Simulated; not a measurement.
# HgSe3: one candidate structure, part 4 of 4

Where does HgSe3 go from the start given, Cu3Pd type (P4/mmm, No. 123)?

DFT PBE, scalar-relativistic, plane waves, PAW. The steps go on from the part before.

### 5 Relaxing cell and atoms

File input.yaml:

```yaml
crystal:
  lattice:
    - [5.4813594486, 0.0, 0.0]
    - [0.0, 5.4813594486, 0.0]
    - [0.0, 0.0, 2.9685202594]
  atoms:
    - { symbol: Hg, position: [0.0, 0.0, 0.0] }
    - { symbol: Se, position: [0.0, 0.5, 0.5] }
    - { symbol: Se, position: [0.5, 0.0, 0.5] }
    - { symbol: Se, position: [0.5, 0.5, 0.0] }
basis:
  ecutwfc: 420
kpoints:
  mp_grid: { grid: [8, 8, 16] }
hamiltonian:
  xc: pbe
scf:
  occupations: { method: gaussian, width: 0.1 }
output:
  forces: true
  stress: true
  eigenvalues: true
relax:
  adjacent_minimum: "off"
  f_tol: 0.01
  max_steps: 80
  cell: { stress_tol: 0.05 }
```

The run is started by

```bash
$ dft run input.yaml --threads 1 --pin off --max-ram 2560MiB --backend cpu --events-out ev --progress --plain --runs-dir out
```

The log of the run:

```text
Warning: RAYON_NUM_THREADS=1 ignored (pool sized by the plan → 1); use --threads N
Engine: dft, aarch64-unknown-linux-gnu
Pseudopotentials: kind: paw
Pseudopotential: Hg, paw, valence charge 20, recommended cutoff 420 eV (normal), Hg.paw
Pseudopotential: Se, paw, valence charge 16, recommended cutoff 420 eV (normal), Se.paw
Functional definition: PBE
  parameter kappa = 0.804
  parameter beta = 0.06672455060314922
  exchange = pbe_x(kappa = kappa, mu = beta*pi^2/3)
  correlation = pbe_c(beta = beta)
Crystal: 4 atoms, lattice volume = 89.190 Å³
Basis set: ecut = 420 eV, 1749 PW (Γ), exchange–correlation on 80×80×40 points (8 copies of the dense FFT grid, shifted against one another)
Bands: 41, of which v1, the nominal top of the filled ones, is band 34 counted from 1 (33 counted from 0)
Symmetry: 16 space group operations
Space group: P4/mmm (ITA 123), of the structure as read, at distance tolerance 4.5e-5 Å
k-points: 135 of 1024
Non-local potential: Hg, projectors of the file, l = 0: 3, l = 1: 2, l = 2: 2, l = 3: 1
Non-local potential: Se, projectors of the file, l = 0: 2, l = 1: 2, l = 2: 3, l = 3: 1
PAW form: soft (Blöchl's): semilocal exchange-correlation on the pseudo side does not see the compensation charge
PAW one-centre angular grid: Hg, 590 points (default); XC on 64 Gauss nodes
PAW one-centre angular grid: Se, 590 points (default); XC on 64 Gauss nodes
Initial density: superposition of atomic densities (neutral atoms: chi_scale 0, normalization atom), corrected by the library's trained network
Initial wavefunctions: pseudopotential atomic-orbital guess
Functional: x = pbe(κ = 0.804, μ = 0.2195149727645171), c = pbe(β = 0.06672455060314922)
SCF iter   1: F=—  HF=-30218.743624 eV  |F-HF|=—  |Δ(HF+E_count)|=         —  Δρ=3.73e-3  dr2=2.69e-2  ethr=1.77e-3  ⟨swp⟩=6.3  Hψ=19865  notcnv=0
preconditioner: auto → Kerker (q_TF=auto, 2.608 Å⁻¹)  [metal: Δε(μ)=0.005 eV  Ē_g=10.252 eV  σ=0.100 eV  W_gap=0.03  n_scr=30 (ndim 8)  ℏωp=21.5 eV  f_vac=0.000  D(μ)=2.08/eV (n_scr^D=8)]
SCF iter   2: F=—  HF=-30218.742321 eV  |F-HF|=—  |Δ(HF+E_count)|=   1.30e-3  Δρ=2.17e-3  dr2=1.13e-2  ethr=3.96e-5  ⟨swp⟩=1.1  Hψ=6634  notcnv=0
SCF iter   3: F=—  HF=-30218.740759 eV  |F-HF|=—  |Δ(HF+E_count)|=   1.56e-3  Δρ=4.17e-4  dr2=6.79e-4  ethr=1.66e-5  ⟨swp⟩=1.5  Hψ=5411  notcnv=0
SCF iter   4: F=—  HF=-30218.740660 eV  |F-HF|=—  |Δ(HF+E_count)|=   9.91e-5  Δρ=2.32e-4  dr2=8.95e-5  ethr=9.98e-7  ⟨swp⟩=2.0  Hψ=9150  notcnv=0
SCF iter   5: F=—  HF=-30218.740592 eV  |F-HF|=—  |Δ(HF+E_count)|=   6.78e-5  Δρ=6.54e-5  dr2=6.29e-6  ethr=1.32e-7  ⟨swp⟩=2.0  Hψ=9367  notcnv=0
SCF iter   6: F=—  HF=-30218.740592 eV  |F-HF|=—  |Δ(HF+E_count)|=   2.26e-7  Δρ=2.01e-5  dr2=5.69e-7  ethr=9.26e-9  ⟨swp⟩=2.3  Hψ=8119  notcnv=0
SCF iter   7: F=-30218.740592 eV  HF=-30218.740592 eV  |F-HF|=2.93e-8  |Δ(HF+E_count)|=   5.22e-9  Δρ=6.27e-6  dr2=3.98e-8  ethr=1.47e-10  ⟨swp⟩=7.6  Hψ=23649  notcnv=0
SCF 1 converged in 7 iterations: F = -30218.740592 eV  dr2 = 3.98e-8
relax step   1: F+E_penalty+E_count = -30218.74059164 eV  Δ(F+E_penalty+E_count) = +0.000e0 eV  max|allowed force component| = 4.092e-30 eV/Å  Δτ_max = 0.0000 Å  P = -0.285 GPa  Ω = 89.190 Å³  (7 SCF iters, dr2 threshold 1.00e-7 eV, accepted)
Crystal: 4 atoms, lattice volume = 88.775 Å³
Basis set: ecut = 420 eV, 1717 PW (Γ), exchange–correlation on 80×80×40 points (8 copies of the dense FFT grid, shifted against one another)
Initial density: handed on by an earlier stage of this run
Initial wavefunctions: those handed on with the density
iter 1 solved again at ethr=3.19e-7 eV; its pass at ethr=3.10e-3 eV (dr2=2.17e-4 eV) is discarded
SCF iter   1: F=—  HF=-30218.744674 eV  |F-HF|=—  |Δ(HF+E_count)|=         —  Δρ=4.22e-4  dr2=1.99e-4  ethr=3.19e-7  ⟨swp⟩=2.7  Hψ=28800  notcnv=0
preconditioner: auto → Kerker (q_TF=auto, 2.610 Å⁻¹)  [metal: Δε(μ)=0.010 eV  Ē_g=10.301 eV  σ=0.100 eV  W_gap=0.06  n_scr=30 (ndim 8)  ℏωp=21.6 eV  f_vac=0.000  D(μ)=2.12/eV (n_scr^D=8)]
SCF iter   2: F=—  HF=-30218.744611 eV  |F-HF|=—  |Δ(HF+E_count)|=   6.23e-5  Δρ=2.35e-4  dr2=6.35e-5  ethr=2.92e-7  ⟨swp⟩=1.0  Hψ=5535  notcnv=0
SCF iter   3: F=—  HF=-30218.744607 eV  |F-HF|=—  |Δ(HF+E_count)|=   4.51e-6  Δρ=6.46e-5  dr2=4.49e-6  ethr=9.34e-8  ⟨swp⟩=2.7  Hψ=8676  notcnv=0
SCF iter   4: F=—  HF=-30218.744606 eV  |F-HF|=—  |Δ(HF+E_count)|=   8.44e-7  Δρ=2.94e-5  dr2=8.97e-7  ethr=6.60e-9  ⟨swp⟩=2.0  Hψ=8917  notcnv=0
SCF iter   5: F=-30218.744606 eV  HF=-30218.744606 eV  |F-HF|=1.35e-8  |Δ(HF+E_count)|=  2.69e-10  Δρ=8.99e-6  dr2=9.42e-8  ethr=5.88e-10  ⟨swp⟩=5.2  Hψ=22127  notcnv=0
SCF 2 converged in 5 iterations: F = -30218.744606 eV  dr2 = 9.42e-8
relax step   2: F+E_penalty+E_count = -30218.74460591 eV  Δ(F+E_penalty+E_count) = -4.014e-3 eV  max|allowed force component| = 9.664e-30 eV/Å  Δτ_max = 0.0000 Å  P = +0.137 GPa  Ω = 88.775 Å³  energy of the carried Pulay correction = +5.390e-5 eV  (5 SCF iters, dr2 threshold 4.00e-7 eV, accepted)
Crystal: 4 atoms, lattice volume = 89.249 Å³
Basis set: ecut = 420 eV, 1757 PW (Γ), exchange–correlation on 80×80×40 points (8 copies of the dense FFT grid, shifted against one another)
iter 1 solved again at ethr=1.02e-6 eV; its pass at ethr=3.10e-3 eV (dr2=6.97e-4 eV) is discarded
SCF iter   1: F=—  HF=-30218.746696 eV  |F-HF|=—  |Δ(HF+E_count)|=         —  Δρ=6.02e-4  dr2=6.71e-4  ethr=1.02e-6  ⟨swp⟩=2.4  Hψ=28479  notcnv=0
preconditioner: auto → Kerker (q_TF=auto, 2.607 Å⁻¹)  [metal: Δε(μ)=0.015 eV  Ē_g=10.296 eV  σ=0.100 eV  W_gap=0.08  n_scr=30 (ndim 8)  ℏωp=21.5 eV  f_vac=0.000  D(μ)=2.53/eV (n_scr^D=10)]
SCF iter   2: F=—  HF=-30218.746630 eV  |F-HF|=—  |Δ(HF+E_count)|=   6.50e-5  Δρ=3.60e-4  dr2=2.69e-4  ethr=9.86e-7  ⟨swp⟩=1.0  Hψ=5535  notcnv=0
SCF iter   3: F=—  HF=-30218.746588 eV  |F-HF|=—  |Δ(HF+E_count)|=   4.23e-5  Δρ=7.67e-5  dr2=7.47e-6  ethr=3.96e-7  ⟨swp⟩=2.0  Hψ=6485  notcnv=0
SCF iter   4: F=—  HF=-30218.746535 eV  |F-HF|=—  |Δ(HF+E_count)|=   5.32e-5  Δρ=3.01e-5  dr2=9.04e-7  ethr=1.10e-8  ⟨swp⟩=2.0  Hψ=9616  notcnv=0
SCF iter   5: F=—  HF=-30218.746535 eV  |F-HF|=—  |Δ(HF+E_count)|=   4.05e-7  Δρ=1.22e-5  dr2=2.57e-7  ethr=1.33e-9  ⟨swp⟩=2.0  Hψ=9785  notcnv=0
SCF iter   6: F=-30218.746535 eV  HF=-30218.746535 eV  |F-HF|=1.62e-8  |Δ(HF+E_count)|=   3.17e-9  Δρ=6.17e-6  dr2=3.34e-8  ethr=3.54e-10  ⟨swp⟩=4.5  Hψ=20695  notcnv=0
SCF 3 converged in 6 iterations: F = -30218.746535 eV  dr2 = 3.34e-8
relax step   3: F+E_penalty+E_count = -30218.74653455 eV  Δ(F+E_penalty+E_count) = -1.929e-3 eV  max|allowed force component| = 4.536e-30 eV/Å  Δτ_max = 0.0000 Å  P = +0.018 GPa  Ω = 89.249 Å³  energy of the carried Pulay correction = -8.270e-6 eV  (6 SCF iters, dr2 threshold 2.41e-7 eV, accepted)
[... 11 lines left out ...]
relax step   4: F+E_penalty+E_count = -30218.74802530 eV  Δ(F+E_penalty+E_count) = -1.491e-3 eV  max|allowed force component| = 9.861e-31 eV/Å  Δτ_max = 0.0000 Å  P = +0.076 GPa  Ω = 89.483 Å³  energy of the carried Pulay correction = -3.891e-5 eV  (6 SCF iters, dr2 threshold 5.35e-8 eV, accepted)
[... 11 lines left out ...]
relax step   5: F+E_penalty+E_count = -30218.75664305 eV  Δ(F+E_penalty+E_count) = -8.618e-3 eV  max|allowed force component| = 8.086e-30 eV/Å  Δτ_max = 0.0000 Å  P = +0.265 GPa  Ω = 89.989 Å³  energy of the carried Pulay correction = -1.050e-4 eV  (6 SCF iters, dr2 threshold 1.43e-7 eV, accepted)
[... 12 lines left out ...]
relax step   6: F+E_penalty+E_count = -30218.78286261 eV  Δ(F+E_penalty+E_count) = -2.622e-2 eV  max|allowed force component| = 6.508e-30 eV/Å  Δτ_max = 0.0000 Å  P = +1.202 GPa  Ω = 91.413 Å³  energy of the carried Pulay correction = -2.889e-4 eV  (7 SCF iters, dr2 threshold 4.00e-7 eV, accepted)
[... 11 lines left out ...]
relax step   7: F+E_penalty+E_count = -30218.78865534 eV  Δ(F+E_penalty+E_count) = -5.793e-3 eV  max|allowed force component| = 4.536e-30 eV/Å  Δτ_max = 0.0000 Å  P = -0.328 GPa  Ω = 93.475 Å³  energy of the carried Pulay correction = -5.477e-4 eV  (6 SCF iters, dr2 threshold 4.00e-7 eV, accepted)
[... 12 lines left out ...]
relax step   8: F+E_penalty+E_count = -30218.78935858 eV  Δ(F+E_penalty+E_count) = -7.032e-4 eV  max|allowed force component| = 2.367e-30 eV/Å  Δτ_max = 0.0000 Å  P = -0.009 GPa  Ω = 93.175 Å³  energy of the carried Pulay correction = -5.105e-4 eV  (6 SCF iters, dr2 threshold 4.00e-7 eV, accepted)
Initial wavefunctions: pseudopotential atomic-orbital guess (no wavefunctions were taken with the density)
iter 1 solved again at ethr=1.10e-7 eV; its pass at ethr=3.10e-3 eV (dr2=7.48e-5 eV) is discarded
SCF iter   1: F=—  HF=-30218.780039 eV  |F-HF|=—  |Δ(HF+E_count)|=         —  Δρ=1.07e-3  dr2=2.57e-5  ethr=1.10e-7  ⟨swp⟩=3.0  Hψ=32516  notcnv=0
preconditioner: auto → Kerker (q_TF=auto, 2.589 Å⁻¹)  [metal: Δε(μ)=0.001 eV  Ē_g=10.272 eV  σ=0.100 eV  W_gap=0.01  n_scr=30 (ndim 8)  ℏωp=21.1 eV  f_vac=0.000  D(μ)=5.09/eV (n_scr^D=50)]
SCF iter   2: F=—  HF=-30218.787098 eV  |F-HF|=—  |Δ(HF+E_count)|=   7.06e-3  Δρ=5.46e-4  dr2=6.31e-6  ethr=3.78e-8  ⟨swp⟩=2.0  Hψ=7605  notcnv=0
SCF iter   3: F=—  HF=-30218.789518 eV  |F-HF|=—  |Δ(HF+E_count)|=   2.42e-3  Δρ=1.90e-5  dr2=2.90e-8  ethr=9.28e-9  ⟨swp⟩=2.0  Hψ=7610  notcnv=0
SCF iter   4: F=—  HF=-30218.789521 eV  |F-HF|=—  |Δ(HF+E_count)|=   2.62e-6  Δρ=3.72e-6  dr2=1.39e-8  ethr=4.26e-11  ⟨swp⟩=2.0  Hψ=9638  notcnv=0
SCF iter   5: F=—  HF=-30218.789521 eV  |F-HF|=—  |Δ(HF+E_count)|=   2.58e-8  Δρ=2.27e-6  dr2=7.15e-9  ethr=2.04e-11  ⟨swp⟩=2.3  Hψ=9650  notcnv=0
SCF iter   6: F=—  HF=-30218.789521 eV  |F-HF|=—  |Δ(HF+E_count)|=   6.06e-9  Δρ=1.13e-6  dr2=2.01e-9  ethr=1.05e-11  ⟨swp⟩=2.3  Hψ=7864  notcnv=0
SCF iter   7: F=—  HF=-30218.789521 eV  |F-HF|=—  |Δ(HF+E_count)|=  8.80e-10  Δρ=3.97e-7  dr2=2.48e-10  ethr=2.96e-12  ⟨swp⟩=2.0  Hψ=7581  notcnv=0
SCF iter   8: F=-30218.789521 eV  HF=-30218.789521 eV  |F-HF|=7.28e-12  |Δ(HF+E_count)|=  8.00e-11  Δρ=5.29e-8  dr2=4.10e-12  ethr=1.00e-12  ⟨swp⟩=4.1  Hψ=19378  notcnv=0
SCF 9 converged in 8 iterations: F = -30218.789521 eV  dr2 = 4.10e-12
relax step   9: F+E_penalty+E_count = -30218.78952074 eV  Δ(F+E_penalty+E_count) = -1.622e-4 eV  max|allowed force component| = 1.183e-30 eV/Å  Δτ_max = 0.0000 Å  P = -0.008 GPa  Ω = 93.175 Å³  stress off target by 2.87e-2 GPa  SCF on the basis re-selected at this cell (its energy is not comparable with the rows above)  (8 SCF iters)
basis re-selected at this cell: Δ(F+E_penalty+E_count) = -1.622e-4 eV, ΔP = +0.000 GPa vs the last step (what re-selecting the basis moved, of the pressure what is left beyond the Pulay correction that the steps carried, after the strain that the cell walked since its last selection, with what the two solves' SCF thresholds leave and, on support functions, any second-order correction that the steps lacked; it is no measure of the basis error at this ecutwfc). This SCF's stress stands 2.87e-2 GPa from its target on what of the cell is left free (relax.cell.stress_tol is 5.00e-2 GPa) and its largest allowed force component is 1.18e-30 eV/Å (relax.f_tol is 1.00e-2 eV/Å): within both
SCF converged after 8 iterations
Free energy (F): -30218.789521 eV
Harris-Foulkes:  -30218.789521 eV  (|F-HF|=7.28e-12)
Internal energy: -30218.764048 eV  (E = F + TS)
E sigma→0 (E₀):  -30218.776784 eV
Entropy (-TS):   -0.025473 eV (-6.368 meV/atom)
Fermi energy:    10.378046 eV
--- Per-component energies (eV) ---
  E_band       = -1526.318475
  E_kinetic    = 952.340498
  E_local      = -9380.047873  (includes V_loc(G=0)·N_el)
  E_nonlocal   = -1709.778305
  E_hartree    = 4476.872819
  E_xc         = -529.633523
  E_vxc        = -552.327802  (∫ρ·V_xc dr)
  E_paw        = -15681.082444  (= ΣΔE_a)
  E_vpaw       = 209.750173  (= ΣTr[D̂ρ^β])
  E_aug_tail   = -0.000879  (compensation charges beyond the density's cutoff)
  E_ewald      = -8347.434342
  E_smearing   = -0.025473  (= −TS)
  E_closure    = 0.000000  (closes the sum)
  Σ components = -30218.789521   (vs F -30218.789521, Δ=0.00e0)
--- Forces (eV/Å), atoms counted from 1 ---
  atom   1  Hg     0.00000000     0.00000000     0.00000000
  atom   2  Se     0.00000000     0.00000000     0.00000000
  atom   3  Se     0.00000000     0.00000000     0.00000000
  atom   4  Se     0.00000000     0.00000000     0.00000000
  max |Σ_I F_I| component: 1.58e-30 eV/Å
--- Stress (GPa, compression-positive) ---
        0.001893       0.000000       0.000000
        0.000000       0.001893       0.000000
        0.000000       0.000000      -0.028695
  P = ⅓ Tr σ = -0.0083 GPa (-0.083 kbar)
--- Band table (eV; the first three rows and the last of 135) ---
  k-point 0: bands = ["-104.3413", "-52.8227", "-52.7564", "-52.7564", "-37.8589", "-37.8130", "-37.8130", "-37.7482", "-37.7468", "-37.7078", "-37.7076", "-37.6725", "-37.6725", "-37.6211", "-37.6211", "-37.5536", "-37.5534", "-37.5468", "-37.5466", "-4.5660", "-3.3206", "-2.3524", "1.7664", "3.7521", "3.9283", "4.5218", "4.5218", "4.8377", "4.8377", "6.2285", "7.0926", "7.0926", "11.7537", "11.7537", "13.3239", "14.2003", "14.7985", "14.8803", "17.7012", "17.7012", "18.7808"]
  k-point 1: bands = ["-104.3411", "-52.8281", "-52.7560", "-52.7560", "-37.8576", "-37.8134", "-37.8134", "-37.7482", "-37.7468", "-37.7065", "-37.7064", "-37.6729", "-37.6729", "-37.6214", "-37.6214", "-37.5536", "-37.5533", "-37.5467", "-37.5466", "-4.4981", "-3.2569", "-2.2937", "1.8817", "3.7628", "3.9338", "4.3871", "4.3871", "4.9601", "4.9601", "6.2697", "7.1948", "7.1948", "11.7702", "11.7702", "12.6623", "13.6009", "14.3273", "14.8637", "17.7430", "17.7430", "18.8615"]
  k-point 2: bands = ["-104.3405", "-52.8437", "-52.7547", "-52.7547", "-37.8540", "-37.8143", "-37.8143", "-37.7481", "-37.7467", "-37.7030", "-37.7029", "-37.6739", "-37.6739", "-37.6224", "-37.6224", "-37.5535", "-37.5532", "-37.5465", "-37.5464", "-4.2957", "-3.0675", "-2.1212", "2.2158", "3.7935", "3.9482", "4.1200", "4.1200", "5.2214", "5.2214", "6.3943", "7.4774", "7.4774", "11.2379", "11.8049", "11.8049", "12.2446", "13.0329", "15.0594", "17.8083", "17.8083", "19.0778"]
  k-point 134: bands = ["-104.3358", "-52.9656", "-52.7444", "-52.7444", "-37.8254", "-37.8220", "-37.8220", "-37.7475", "-37.7462", "-37.6816", "-37.6813", "-37.6753", "-37.6753", "-37.6302", "-37.6302", "-37.5527", "-37.5527", "-37.5444", "-37.5444", "-0.9737", "-0.9737", "-0.9500", "3.1458", "3.1458", "3.9520", "4.0431", "4.5974", "4.6336", "4.7390", "4.7390", "7.7455", "10.1778", "10.2949", "10.4303", "10.4303", "10.5862", "10.6133", "14.8205", "16.8761", "16.8761", "17.0063"]
--- Relaxed structure (8 steps of the walk, 8 accepted, 1 SCFs on fresh bases) ---
  F+E_penalty+E_count = -30218.78952074 eV   max|allowed force component| = 1.183e-30 eV/Å   (the final SCF, on the basis selected at the relaxed cell)
  cell:  # Å, volume = 93.1748 Å³
    - [5.82108781113435, 9.451119013505008e-34, 0.0]
    - [9.451119013505008e-34, 5.82108781113435, 0.0]
    - [0.0, 0.0, 2.749730508697585]
  atoms:
    - { symbol: Hg, position: [3.631762707380905e-36, -1.3918004116269308e-36, 0.0] }
    - { symbol: Se, position: [-5.924266004806453e-36, 0.5, 0.5] }
    - { symbol: Se, position: [0.5, 1.3317535525736958e-36, 0.5] }
    - { symbol: Se, position: [0.5, 0.5, 0.0] }
```

Run time: 4.7 min. Hardware: 1 thread of Arm Neoverse V1, shared host; peak memory 0.61 GiB.

Relaxation path:

| step | energy from step 1 (eV/cell) | largest force component (eV/Å) | pressure (GPa) | volume (Å³) |
| --- | --- | --- | --- | --- |
| 1 | 0.0000 | 0.0000 | -0.28 | 89.19 |
| 2 | -0.0040 | 0.0000 | 0.14 | 88.77 |
| 3 | -0.0059 | 0.0000 | 0.02 | 89.25 |
| 4 | -0.0074 | 0.0000 | 0.08 | 89.48 |
| 5 | -0.0161 | 0.0000 | 0.27 | 89.99 |
| 6 | -0.0423 | 0.0000 | 1.20 | 91.41 |
| 7 | -0.0481 | 0.0000 | -0.33 | 93.47 |
| 8 | -0.0488 | 0.0000 | -0.01 | 93.17 |
| 9 | -0.0489 | 0.0000 | -0.01 | 93.17 |

Step 1 is the start. Step 9 repeats the geometry before it on a plane-wave basis chosen anew for that cell, so its energy need not be comparable with the rows above.

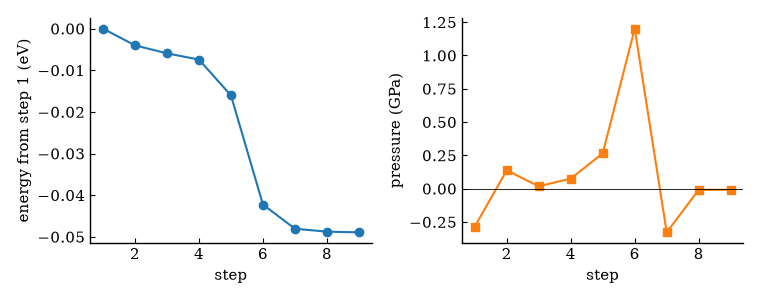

Energy and pressure along the relaxation.

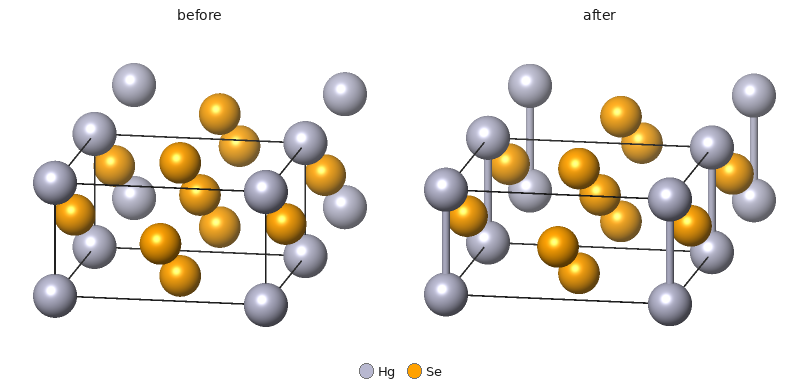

Before and after, at one scale.

|  | before | after | change |
| --- | --- | --- | --- |
| a (Å) | 5.481 | 5.821 | +6.2 % |
| b (Å) | 5.481 | 5.821 | +6.2 % |
| c (Å) | 2.969 | 2.750 | -7.4 % |
| volume (Å³/atom) | 22.30 | 23.29 | +4.5 % |
| shortest distance (Å) | 2.969 | 2.750 | -7.4 % |
| space group (0.01 Å) | P4/mmm | P4/mmm | same |

Forces and stress were held to the start's 16 operations: a distortion of lower symmetry was not tested.

### 6 Changed: ecutwfc 51.4 Ry, occupations.method tetrahedron, chi_scale 0.1, width left out

File input.yaml:

```yaml
crystal:
  lattice:
    - [5.8210878111, 0.0, 0.0]
    - [0.0, 5.8210878111, 0.0]
    - [0.0, 0.0, 2.7497305087]
  atoms:
    - { symbol: Hg, position: [0.0, 0.0, 0.0] }
    - { symbol: Se, position: [0.0, 0.5, 0.5] }
    - { symbol: Se, position: [0.5, 0.0, 0.5] }
    - { symbol: Se, position: [0.5, 0.5, 0.0] }
basis:
  ecutwfc: "51.4 Ry"
kpoints:
  mp_grid: { grid: [8, 8, 16] }
hamiltonian:
  xc: pbe
scf:
  occupations: { method: tetrahedron }
  initial_density: { chi_scale: 0.1 }
output:
  forces: true
  eigenvalues: true
  stress: true
```

The run is started by

```bash
$ dft run input.yaml --threads 1 --pin off --max-ram 2560MiB --backend cpu --events-out ev --progress --plain --runs-dir out
```

The log of the run, cut to the lines that bear on the results:

```text
Warning: output.forces, output.stress, relax.cell or npt_langevin: where a Kohn–Sham band that disperses or a degenerate level is filled in part under the method tetrahedron, the forces or the stress that this run publishes need not agree with its energy (scf.occupations.method in the [...]
Warning: RAYON_NUM_THREADS=1 ignored (pool sized by the plan → 1); use --threads N
[...]
Pseudopotentials: kind: paw
Pseudopotential: Hg, paw, valence charge 20, recommended cutoff 420 eV (normal), Hg.paw
Pseudopotential: Se, paw, valence charge 16, recommended cutoff 420 eV (normal), Se.paw
[...]
Free energy (F): -30218.795029 eV
[...]
E sigma→0 (E₀):  -30218.795029 eV
Entropy (-TS):   -0.000103 eV (-0.026 meV/atom)
Fermi energy:    10.370961 eV
[...]
--- Forces (eV/Å), atoms counted from 1 ---
  atom   1  Hg     0.00000000    -0.00000000     0.00000000
  atom   2  Se     0.00000000     0.00000000     0.00000000
  atom   3  Se     0.00000000     0.00000000     0.00000000
  atom   4  Se     0.00000000     0.00000000     0.00000000
[...]
--- Stress (GPa, compression-positive) ---
        0.042030       0.000000       0.000000
        0.000000       0.042030       0.000000
        0.000000       0.000000      -0.182645
  P = ⅓ Tr σ = -0.0329 GPa (-0.329 kbar)
--- Band table (eV; the first three rows and the last of 135) ---
[...]
```

Run time: 70 s. Hardware: 1 thread of Arm Neoverse V1, shared host; peak memory 0.89 GiB.

| run | ending | energy change | pressure (GPa) | gap (eV) | force (eV/Å) | cycles | time |
| --- | --- | --- | --- | --- | --- | --- | --- |
| step 5 | converged | 0 | 0.0 | 0.00 | 0.00 | - | 4.7 min |
| variant | converged | -4.6 meV/atom (σ→0) | 0.0 | 0.00 | 0.00 | 10 | 70 s |

Changing the cutoff, smearing and start moves the energy by -4.6 meV/atom (σ→0 values). More than one kind of setting changed, and this run alone doesn't tell their shares apart.

### 7 Results

What follows sums up all 4 parts. Changes of volume or cell count from the first structure of part 1.

Formation energies count from the elements, computed with the same settings in runs not shown here.

```
                          quantity                                                                      value
                              cell  a = 5.821 Å, b = 5.821 Å, c = 2.750 Å, α = 90.00°, β = 90.00°, γ = 90.00°
                       space group                                                           P4/mmm (No. 123)
                            volume                                                              23.29 Å³/atom
                   gap on the mesh                                                               none (metal)
formation energy from the elements                                                             +0.476 eV/atom
```

**Reading.** The space group stayed P4/mmm, and from the first guess the volume went from 24.72 to 23.29 Å³/atom. The formation energy of +0.48 eV/atom is positive, so the elements lie lower than this structure; another structure of the compound can lie lower. Spin-orbit coupling is left out for Hg.
